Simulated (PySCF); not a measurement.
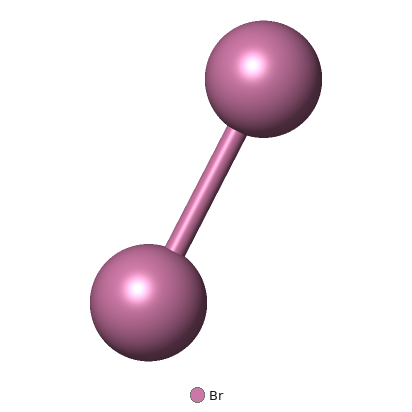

The geometry was computed by an optimisation with GFN2-xTB. No frequency run is at hand to confirm it as a minimum. Method: ωB97X-D/def2-SVPD, gas phase (PySCF 2.14.0). Excitations: vertical, linear response.

### Estimate the LUMO energy (Kohn–Sham orbital).

−2.00 eV.

### Estimate the lowest vertical singlet excitation.

2.87 eV.

### Give the HOMO energy (Kohn–Sham orbital) at this level.

−10.08 eV.

### Give the brightest of the 8 lowest singlets at this level.

8.25 eV.

The geometry is semi-empirical. Around Br such bond lengths and angles can be off by a tenth of an ångström or more and by several degrees, and values that hang on the shape move with them.

Timing: the TDDFT wB97X-D/def2-SVPD run behind this (2 atoms in its input) took 4.2 s on one thread (processor not recorded).
